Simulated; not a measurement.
## Slab bands of 1T-PtTe2, 2 layers

Aim: the slab bands of 1T-PtTe2, 2 layers, with their weight on the outer layers.

Calculated with an electronic-structure code; plane-wave DFT, LDA, built-in PAW, in the first sound run; inputs show where later runs differ.

## 1. The structure

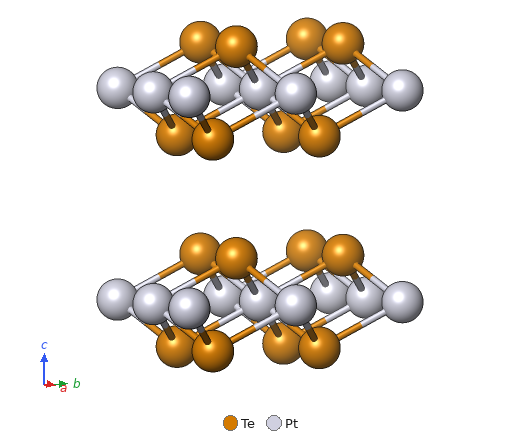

The starting structure, seen from the side, with the c axis up (tellurium orange, platinum light grey). 2×2×1 cells are drawn. Some periodic images of atoms are drawn too.

The cell holds 6 atoms: 4 Te and 2 Pt. Its edges and angles: a = 4.020 Å, b = 4.020 Å, c = 47.397 Å, α = 90.0°, β = 90.0°, γ = 120.0°. Vacuum lies along c.

## 2. Relaxation

The starting cell is a guess, so the in-plane lattice and the atoms are relaxed first, with the slab cut off from its images along the normal.

Input file input.yaml:

```yaml
crystal:
  lattice:
    - [4.02, 0.0, 0.0]
    - [-2.01, 3.4814221232, 0.0]
    - [0.0, 0.0, 47.3966535508]
  atoms:
    - { symbol: Te, position: [0.6666666667, 0.3333333333, 0.4135313051] }
    - { symbol: Pt, position: [0.0, 0.0, 0.4393593604] }
    - { symbol: Te, position: [0.3333333333, 0.6666666667, 0.4651874157] }
    - { symbol: Te, position: [0.6666666667, 0.3333333333, 0.5348125843] }
    - { symbol: Pt, position: [0.0, 0.0, 0.5606406396] }
    - { symbol: Te, position: [0.3333333333, 0.6666666667, 0.5864686949] }
  periodic: [true, true, false]
kpoints:
  mp_grid: { grid: [12, 12, 1] }
hamiltonian:
  xc: lda
scf:
  occupations: { method: fermi_dirac, width: 0.1 }
  convergence: { dr2_threshold: 1.0e-09 }
relax:
  f_tol: 0.01
  max_steps: 60
  cell: {}
output:
  write_potential: true
  write_density: true
  volumetric_format: npy
```

On the command line:

```
$ dft run input.yaml --threads 4 --pin off --max-ram 6144MiB --backend cpu --events-out ev --progress --plain --runs-dir out
```

Numbers of over 12 decimals in the logs are rounded to 6 here.

The program printed:

```text
Warning: relax.cell: scf.convergence.dr2_threshold = 1e-9 eV is looser than the 1.81204173984e-10 eV advised for a relaxation that steers and ends on the stress (1e-10 eV for each atom of the cell: 6, times the square of relax.cell.stress_2d_tol = 0.05 N/m over 18.2 Å (the atoms' height at the walk's start and 5 Å past either face), 2.748e-2 GPa, over a crystal's default 0.05). What an SCF threshold leaves in a stress goes as its square root, and in the free energy as the threshold itself, and one threshold admits the most on a small cell: [figures from the program's tests cut] Set scf.convergence.dr2_threshold to 1.81204173984e-10 eV or tighter. [rest of the remark cut]
Engine: dft, aarch64-unknown-linux-gnu
Pseudopotentials: kind: paw
Pseudopotential: Te, paw, valence charge 16, recommended cutoff 420 eV (normal), Te.paw
Pseudopotential: Pt, paw, valence charge 18, recommended cutoff 420 eV (normal), Pt.paw
Functional definition: SPW92
  exchange = slater_x
  correlation = pw_c
Crystal: 6 atoms, lattice volume = 663.331 Å³
Basis set: ecut = 420 eV, 13011 PW (Γ)
Bands: 60, of which v1, the nominal top of the filled ones, is band 50 counted from 1 (49 counted from 0)
Symmetry: 12 space group operations
Space group: P-3m1 (ITA 164), of the structure as read, at distance tolerance 8.7e-5 Å
k-points: 19 of 144
Non-local potential: Te, projectors of the file, l = 0: 2, l = 1: 2, l = 2: 2, l = 3: 2
Non-local potential: Pt, projectors of the file, l = 0: 3, l = 1: 2, l = 2: 2, l = 3: 1
PAW form: soft (Blöchl's): semilocal exchange-correlation on the pseudo side does not see the compensation charge
PAW frozen core: Te, regenerated for the run's functional, and the local potential with it (the file was generated under x = pbe(κ = 0.804, μ = 0.219515), c = pbe(β = 0.066725))
PAW frozen core: Pt, regenerated for the run's functional, and the local potential with it (the file was generated under x = pbe(κ = 0.804, μ = 0.219515), c = pbe(β = 0.066725))
PAW one-centre angular grid: Te, 590 points (default); XC on 64 Gauss nodes
PAW one-centre angular grid: Pt, 590 points (default); XC on 64 Gauss nodes
Initial density: superposition of atomic densities (neutral atoms: chi_scale 0, normalization atom), corrected by the library's trained network
Initial wavefunctions: pseudopotential atomic-orbital guess
Functional: x = slater, c = lda
SCF iter   1: F=—  HF=-51800.391701 eV  |F-HF|=—  |Δ(HF+E_count)|=         —  Δρ=2.77e-3  dr2=5.06e-2  ethr=1.77e-3  ⟨swp⟩=16.1  Hψ=7242  notcnv=0  defer=11
preconditioner: auto → LDOS  [metal: Δε(μ)=0.271 eV  Ē_g=8.942 eV  σ=0.100 eV  W_gap=0.49  n_scr=108 (ndim 8)  ℏωp=9.6 eV  f_vac=0.746  D(μ)=1.24/eV (n_scr^D=8)  β→1.0]
SCF iter   2: F=—  HF=-51800.375768 eV  |F-HF|=—  |Δ(HF+E_count)|=   1.59e-2  Δρ=1.77e-3  dr2=4.48e-2  ethr=5.06e-5  ⟨swp⟩=4.5  Hψ=3787  notcnv=0  defer=31
SCF iter   3: F=—  HF=-51800.363208 eV  |F-HF|=—  |Δ(HF+E_count)|=   1.26e-2  Δρ=4.06e-4  dr2=2.42e-3  ethr=4.48e-5  ⟨swp⟩=2.6  Hψ=2171  notcnv=0  defer=31
SCF iter   4: F=—  HF=-51800.362411 eV  |F-HF|=—  |Δ(HF+E_count)|=   7.97e-4  Δρ=7.18e-5  dr2=6.17e-5  ethr=2.42e-6  ⟨swp⟩=3.8  Hψ=2638  notcnv=0  defer=31
SCF iter   5: F=—  HF=-51800.362407 eV  |F-HF|=—  |Δ(HF+E_count)|=   4.00e-6  Δρ=2.27e-5  dr2=6.90e-6  ethr=6.17e-8  ⟨swp⟩=4.4  Hψ=2927  notcnv=0  defer=31
SCF iter   6: F=—  HF=-51800.362534 eV  |F-HF|=—  |Δ(HF+E_count)|=   1.27e-4  Δρ=5.74e-6  dr2=4.09e-7  ethr=6.90e-9  ⟨swp⟩=3.7  Hψ=2452  notcnv=0  defer=31
SCF iter   7: F=—  HF=-51800.362535 eV  |F-HF|=—  |Δ(HF+E_count)|=   5.80e-7  Δρ=2.14e-6  dr2=3.75e-8  ethr=4.09e-10  ⟨swp⟩=3.7  Hψ=2562  notcnv=0  defer=31
SCF iter   8: F=—  HF=-51800.362535 eV  |F-HF|=—  |Δ(HF+E_count)|=   5.26e-8  Δρ=7.13e-7  dr2=4.27e-9  ethr=3.75e-11  ⟨swp⟩=3.9  Hψ=2525  notcnv=0  defer=31
SCF iter   9: F=-51800.362535 eV  HF=-51800.362535 eV  |F-HF|=7.42e-10  |Δ(HF+E_count)|=   1.04e-8  Δρ=1.26e-7  dr2=1.08e-10  ethr=1.00e-12  ⟨swp⟩=12.8  Hψ=8667  notcnv=0
SCF 1 converged in 9 iterations: F = -51800.362535 eV  dr2 = 1.08e-10
  greatest PAW one-centre occupation: 1.000 electrons in one spin orbital (limit 2), on the Pt atom at site 4 (counted from 0), in its partial waves of l = 0
relax step   1: F+E_penalty+E_count = -51800.36253508 eV  Δ(F+E_penalty+E_count) = +0.000e0 eV  max|allowed force component| = 1.408e0 eV/Å  Δτ_max = 0.0000 Å  P = +3.868 N/m  Ω = 663.331 Å³  fix = [c, alpha, beta]  reactions: c +0.000 N/m  (9 SCF iters, accepted)
Crystal: 6 atoms, lattice volume = 664.119 Å³
Basis set: ecut = 420 eV, 13059 PW (Γ)
Initial density: handed on by an earlier stage of this run
Initial wavefunctions: those handed on with the density
iter 1 solved again at ethr=1.09e-4 eV; its pass at ethr=3.10e-3 eV (dr2=1.09e-1 eV) is discarded
SCF iter   1: F=—  HF=-51800.635734 eV  |F-HF|=—  |Δ(HF+E_count)|=         —  Δρ=4.85e-3  dr2=1.11e-1  ethr=1.09e-4  ⟨swp⟩=3.8  Hψ=6704  notcnv=0
preconditioner: auto → LDOS  [metal: Δε(μ)=0.232 eV  Ē_g=8.394 eV  σ=0.100 eV  W_gap=0.45  n_scr=108 (ndim 8)  ℏωp=9.6 eV  f_vac=0.738  D(μ)=1.70/eV (n_scr^D=10)  β→1.0]
SCF iter   2: F=—  HF=-51800.632597 eV  |F-HF|=—  |Δ(HF+E_count)|=   3.14e-3  Δρ=2.58e-3  dr2=1.09e-1  ethr=1.09e-4  ⟨swp⟩=3.4  Hψ=3162  notcnv=0  defer=13
SCF iter   3: F=—  HF=-51800.607973 eV  |F-HF|=—  |Δ(HF+E_count)|=   2.46e-2  Δρ=6.57e-4  dr2=8.17e-3  ethr=1.09e-4  ⟨swp⟩=3.0  Hψ=2268  notcnv=0  defer=15
SCF iter   4: F=—  HF=-51800.606071 eV  |F-HF|=—  |Δ(HF+E_count)|=   1.90e-3  Δρ=1.30e-4  dr2=2.94e-4  ethr=8.17e-6  ⟨swp⟩=3.2  Hψ=2465  notcnv=0  defer=21
SCF iter   5: F=—  HF=-51800.606044 eV  |F-HF|=—  |Δ(HF+E_count)|=   2.68e-5  Δρ=3.39e-5  dr2=9.23e-6  ethr=2.94e-7  ⟨swp⟩=4.1  Hψ=2333  notcnv=0  defer=21
SCF iter   6: F=—  HF=-51800.606045 eV  |F-HF|=—  |Δ(HF+E_count)|=   1.24e-6  Δρ=1.02e-5  dr2=1.20e-6  ethr=9.23e-9  ⟨swp⟩=3.3  Hψ=2405  notcnv=0  defer=21
SCF iter   7: F=—  HF=-51800.606186 eV  |F-HF|=—  |Δ(HF+E_count)|=   1.41e-4  Δρ=3.38e-6  dr2=8.31e-8  ethr=1.20e-9  ⟨swp⟩=3.2  Hψ=2101  notcnv=0  defer=20
SCF iter   8: F=—  HF=-51800.606186 eV  |F-HF|=—  |Δ(HF+E_count)|=   4.21e-7  Δρ=9.10e-7  dr2=6.98e-9  ethr=8.31e-11  ⟨swp⟩=3.6  Hψ=2562  notcnv=0  defer=20
SCF iter   9: F=-51800.606186 eV  HF=-51800.606186 eV  |F-HF|=4.22e-10  |Δ(HF+E_count)|=   1.97e-8  Δρ=2.26e-7  dr2=4.06e-10  ethr=1.00e-12  ⟨swp⟩=11.9  Hψ=8485  notcnv=0
SCF 2 converged in 9 iterations: F = -51800.606186 eV  dr2 = 4.06e-10
[...]
SCF iter   5: F=—  HF=-51800.828074 eV  |F-HF|=—  |Δ(HF+E_count)|=   2.43e-4  Δρ=6.28e-5  dr2=4.36e-5  ethr=7.07e-7  ⟨swp⟩=3.2  Hψ=2502  notcnv=0  defer=6
SCF iter   6: F=—  HF=-51800.828078 eV  |F-HF|=—  |Δ(HF+E_count)|=   3.53e-6  Δρ=1.51e-5  dr2=2.58e-6  ethr=4.36e-8  ⟨swp⟩=3.6  Hψ=2730  notcnv=0  defer=6
SCF iter   7: F=—  HF=-51800.828183 eV  |F-HF|=—  |Δ(HF+E_count)|=   1.05e-4  Δρ=4.48e-6  dr2=1.51e-7  ethr=2.58e-9  ⟨swp⟩=3.2  Hψ=2320  notcnv=0  defer=6
SCF iter   8: F=—  HF=-51800.828183 eV  |F-HF|=—  |Δ(HF+E_count)|=   9.48e-8  Δρ=1.36e-6  dr2=1.64e-8  ethr=1.51e-10  ⟨swp⟩=3.7  Hψ=2695  notcnv=0  defer=7
SCF iter   9: F=-51800.828183 eV  HF=-51800.828183 eV  |F-HF|=4.00e-10  |Δ(HF+E_count)|=   9.31e-9  Δρ=3.05e-7  dr2=8.12e-10  ethr=1.00e-12  ⟨swp⟩=9.8  Hψ=9362  notcnv=0
SCF 3 converged in 9 iterations: F = -51800.828183 eV  dr2 = 8.12e-10
relax step   3: F+E_penalty+E_count = -51800.82818348 eV  Δ(F+E_penalty+E_count) = -2.220e-1 eV  max|allowed force component| = 1.793e-1 eV/Å  Δτ_max = 0.1906 Å  P = -1.493 N/m  Ω = 648.351 Å³  energy of the carried Pulay correction = +9.795e-4 eV  fix = [c, alpha, beta]  reactions: c -0.000 N/m  (9 SCF iters, accepted)
[...]
relax step   4: F+E_penalty+E_count = -51800.83558506 eV  Δ(F+E_penalty+E_count) = -7.402e-3 eV  max|allowed force component| = 4.017e-1 eV/Å  Δτ_max = 0.1942 Å  P = +0.627 N/m  Ω = 644.946 Å³  energy of the carried Pulay correction = +1.205e-3 eV  fix = [c, alpha, beta]  reactions: c +0.000 N/m  (10 SCF iters, accepted)
[...]
relax step   5: F+E_penalty+E_count = -51800.86474128 eV  Δ(F+E_penalty+E_count) = -2.916e-2 eV  max|allowed force component| = 3.417e-2 eV/Å  Δτ_max = 0.0872 Å  P = +0.051 N/m  Ω = 648.368 Å³  energy of the carried Pulay correction = +9.784e-4 eV  fix = [c, alpha, beta]  reactions: c +0.000 N/m  (9 SCF iters, accepted)
[...]
relax step   6: F+E_penalty+E_count = -51800.86487808 eV  Δ(F+E_penalty+E_count) = -1.368e-4 eV  max|allowed force component| = 4.563e-3 eV/Å  Δτ_max = 0.0055 Å  P = +0.028 N/m  Ω = 648.898 Å³  energy of the carried Pulay correction = +9.433e-4 eV  fix = [c, alpha, beta]  reactions: c +0.000 N/m  (7 SCF iters, accepted)
Initial wavefunctions: pseudopotential atomic-orbital guess (no wavefunctions were taken with the density)
iter 1 solved again at ethr=3.68e-7 eV; its pass at ethr=3.10e-3 eV (dr2=3.68e-4 eV) is discarded
SCF iter   1: F=—  HF=-51800.863825 eV  |F-HF|=—  |Δ(HF+E_count)|=         —  Δρ=1.56e-5  dr2=2.36e-7  ethr=3.68e-7  ⟨swp⟩=6.2  Hψ=12043  notcnv=0
eigensolver tolerance schedule: the retry pair's looser diagonalisation over-reported the residual by 1558.99 of it (diagonalisation noise at 0.23 of the residual, at the tolerance the schedule requests for it); recorded, not acted on — ethr = c·dr2/N_el stays at c = 1.0e-1
preconditioner: auto → LDOS  [insulator: Δε(μ)=0.409 eV  Ē_g=8.761 eV  σ=0.100 eV  W_gap=0.59  n_scr=108 (ndim 8)  ℏωp=9.7 eV  f_vac=0.752  D(μ)=1.54/eV (n_scr^D=8)  ε∞_Penn≈2.2  β→1.0]
SCF iter   2: F=—  HF=-51800.863949 eV  |F-HF|=—  |Δ(HF+E_count)|=   1.25e-4  Δρ=4.23e-6  dr2=9.20e-8  ethr=2.36e-10  ⟨swp⟩=5.1  Hψ=3670  notcnv=0
SCF iter   3: F=—  HF=-51800.863949 eV  |F-HF|=—  |Δ(HF+E_count)|=   5.98e-8  Δρ=1.26e-6  dr2=1.69e-8  ethr=9.20e-11  ⟨swp⟩=2.9  Hψ=2248  notcnv=0
SCF iter   4: F=—  HF=-51800.863949 eV  |F-HF|=—  |Δ(HF+E_count)|=   4.77e-9  Δρ=3.71e-7  dr2=1.63e-9  ethr=1.69e-11  ⟨swp⟩=2.9  Hψ=2329  notcnv=0
SCF iter   5: F=-51800.863949 eV  HF=-51800.863949 eV  |F-HF|=4.51e-10  |Δ(HF+E_count)|=  4.00e-10  Δρ=5.05e-8  dr2=5.28e-11  ethr=1.00e-12  ⟨swp⟩=23.1  Hψ=9984  notcnv=0
SCF 7 converged in 5 iterations: F = -51800.863949 eV  dr2 = 5.28e-11
relax step   7: F+E_penalty+E_count = -51800.86394908 eV  Δ(F+E_penalty+E_count) = +9.290e-4 eV  max|allowed force component| = 4.577e-3 eV/Å  Δτ_max = 0.0000 Å  P = +0.027 N/m  Ω = 648.898 Å³  fix = [c, alpha, beta]  reactions: c +0.000 N/m  stress off target by 2.74e-2 N/m on what of the cell is left free  SCF on the basis re-selected at this cell (its energy is not comparable with the rows above)  (5 SCF iters)
basis re-selected at this cell: Δ(F+E_penalty+E_count) = +9.290e-4 eV, ΔP = -0.001 N/m vs the last step (what re-selecting the basis moved, of the pressure what is left beyond the Pulay correction that the steps carried, after the strain that the cell walked since its last selection, with what the two solves' SCF thresholds leave and, on support functions, any second-order correction that the steps lacked; it is no m [...]
WARN: The output density's exchange-correlation potential varies sharply where the density is thin. Do not read a vacuum level from v_tot or v_xc, or from such a field of the output density. On a cell that repeats whose density bears no net charge and no dipole along the vacuum's axis use v_es (v_loc + v_h of the components); under efield.dipole_correction with no amplitude use v_es + v_field, which holds any externa [...]
SCF converged after 5 iterations
Free energy (F): -51800.863949 eV
Harris-Foulkes:  -51800.863949 eV  (|F-HF|=4.51e-10)
Internal energy: -51800.809819 eV  (E = F + TS)
E sigma→0 (E₀):  -51800.836884 eV
Entropy (-TS):   -0.054130 eV (-9.022 meV/atom)
Fermi energy:    -4.557856 eV
--- Per-component energies (eV) ---
  E_band       = -3231.034663
  E_kinetic    = 2010.836333
  E_local      = -576436.936625  (includes V_loc(G=0)·N_el)
  E_nonlocal   = -806.381162
  E_hartree    = 287576.973204
  E_xc         = -1019.526828
  E_vxc        = -1029.362140  (∫ρ·V_xc dr)
  E_paw        = -36397.173355  (= ΣΔE_a)
  E_vpaw       = -2123.134422  (= ΣTr[D̂ρ^β])
  E_aug_tail   = -0.000416  (compensation charges beyond the density's cutoff)
  E_ewald      = 273267.756646
  E_core_change = 3.642384  (= ΣΔE_core)
  E_smearing   = -0.054130  (= −TS)
  E_closure    = 0.000000  (closes the sum)
  Σ components = -51800.863949   (vs F -51800.863949, Δ=0.00e0)
--- Forces (eV/Å), atoms counted from 1 ---
  atom   1  Te    -0.00000000    -0.00000000    -0.00048247
  atom   2  Pt     0.00000000     0.00000000     0.00457698
  atom   3  Te     0.00000000     0.00000000    -0.00266724
  atom   4  Te    -0.00000000    -0.00000000     0.00266724
  atom   5  Pt    -0.00000000    -0.00000000    -0.00457698
  atom   6  Te     0.00000000     0.00000000     0.00048247
  max |Σ_I F_I| component: 2.89e-19 eV/Å
--- 2D stress c σ (N/m, compression-positive) ---
        0.027445      -0.000000       0.000000
       -0.000000       0.027445       0.000000
        0.000000       0.000000       0.000000
  P = ½ c Tr σ = 0.0274 N/m
--- Band table (eV; the first three rows and the last of 19) ---
  k-point 0: bands = [... 46 lower, -5.4754, -5.0360, -5.0360, -4.1833, -3.0558, -3.0558, -2.4113, -2.4113, ... 6 higher]
  k-point 1: bands = [... 46 lower, -5.5517, -5.3280, -5.0807, -4.0409, -3.4536, -3.2009, -2.9661, -2.4809, ... 6 higher]
  k-point 2: bands = [... 46 lower, -5.8089, -5.4943, -5.2813, -4.9192, -3.8799, -3.4329, -3.1822, -2.5977, ... 6 higher]
  k-point 18: bands = [... 46 lower, -7.1368, -7.1368, -6.5555, -6.5555, -4.4408, -4.4408, -2.9449, -2.9449, ... 6 higher]
  the weakly bound empty levels are not read free of the cell's end (no_gap_told)
--- Relaxed structure (6 steps of the walk, 6 accepted, 1 SCFs on fresh bases) ---
  F+E_penalty+E_count = -51800.86394908 eV   max|allowed force component| = 4.577e-3 eV/Å   (the final SCF, on the basis selected at the relaxed cell)
  cell:  # Å, volume = 648.8979 Å³
    - [3.976024, 0, 0]
    - [-1.988012, 3.443338, 0]
    - [0, 0, 47.3966535508]
  atoms:
    - { symbol: Te, position: [0.666667, 0.333333, 0.416933] }
    - { symbol: Pt, position: [1.6732258033638751e-18, 3.346451606727749e-18, 0.446001] }
    - { symbol: Te, position: [0.333333, 0.666667, 0.474191] }
    - { symbol: Te, position: [0.666667, 0.333333, 0.525809] }
    - { symbol: Pt, position: [-1.6732258033638745e-18, -3.3464516067277487e-18, 0.553999] }
    - { symbol: Te, position: [0.333333, 0.666667, 0.583067] }
```

Elapsed: 82 s, on 4 threads of Arm Neoverse V1, shared host; peak memory 1.5 GiB.

The steps of the relaxation:

| step | energy less that of the first step (eV) | largest force component (eV/Å) | volume (Å³) |
| --- | --- | --- | --- |
| 1 | 0.0000 | 1.4080 | 663.33 |
| 2 | -0.2437 | 0.7526 | 664.12 |
| 3 | -0.4656 | 0.1793 | 648.35 |
| 4 | -0.4731 | 0.4017 | 644.95 |
| 5 | -0.5022 | 0.0342 | 648.37 |
| 6 | -0.5023 | 0.0046 | 648.90 |
| 7* | -0.5014 | 0.0046 | 648.90 |

Relaxation steps marked * repeat the geometry before them on a plane-wave basis chosen anew for their cell, so energy and pressure can jump there.

Forces are held to the 12 operations that the run works with; a distortion that breaks them can't arise in this run.

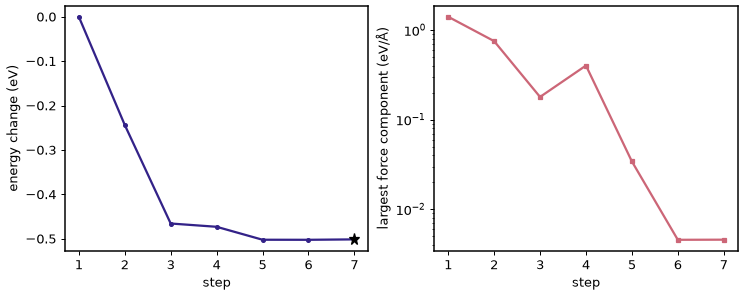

Energy and largest force along the relaxation. Stars mark steps on a basis chosen anew.

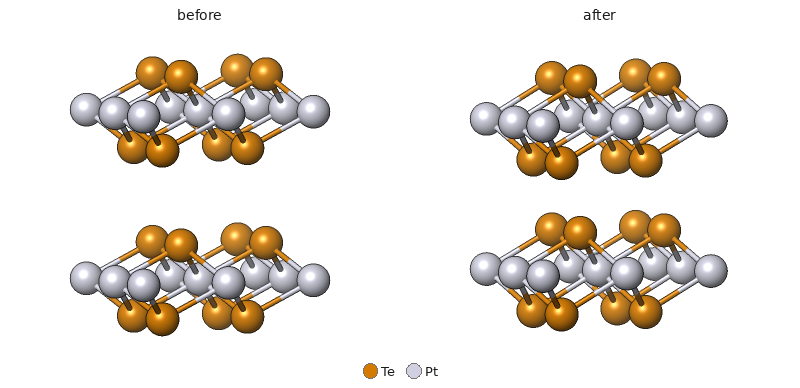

Before and after, at one scale.

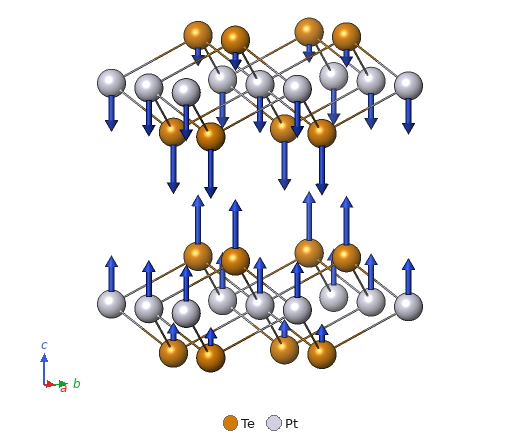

Displacements in the relaxation, exaggerated, measured against the changing cell; the longest in the cell stands for 0.43 Å. 2×2×1 cells are drawn. Some periodic images of atoms are drawn too.

| cell as run | before | after | change |
| --- | --- | --- | --- |
| a (Å) | 4.020 | 3.976 | -1.1 % |
| b (Å) | 4.020 | 3.976 | -1.1 % |

The atoms that moved most (Å, along periodic axes as changes of fractional coordinates times the final cell, across vacuum about the mean position):

| atom | dx | dy | dz | length |
| --- | --- | --- | --- | --- |
| Te4 | 0.000 | 0.000 | -0.427 | 0.427 |
| Te3 | 0.000 | 0.000 | 0.427 | 0.427 |
| Pt5 | 0.000 | 0.000 | -0.315 | 0.315 |
| Pt2 | 0.000 | 0.000 | 0.315 | 0.315 |
| Te1 | 0.000 | 0.000 | 0.161 | 0.161 |
| Te6 | 0.000 | 0.000 | -0.161 | 0.161 |

Final coordinates:

```xyz
6
Lattice="3.9760 0.0000 0.0000 -1.9880 3.4433 0.0000 0.0000 0.0000 47.3967" Properties=species:S:1:pos:R:3
Te    1.9880    1.1478   19.7612
Pt    0.0000    0.0000   21.1390
Te    0.0000    2.2956   22.4751
Te    1.9880    1.1478   24.9216
Pt    0.0000    0.0000   26.2577
Te    0.0000    2.2956   27.6354
```

Numbers from this step:

| Property | Result |
| --- | --- |
| energy at zero smearing | -51800.8369 eV |

The lattice constant a goes from 4.020 to 3.976 Å.

[end of part 1 of 3]

[Logs are printed without paths, hosts, clocks, repeated set-up lines and the standing remarks that a program may print on its own settings, such as how far it seeks lower states.]

[Hosts, paths, dates, database ids (printed as entryN), source tags and the programs' standing remarks are cut or masked in the printed files.]

[Maps of the electrostatic potential energy from the program leave out the sawtooth potential of an applied field or a dipole correction, so their vacuum need not be flat; planar profiles and work functions include it.]
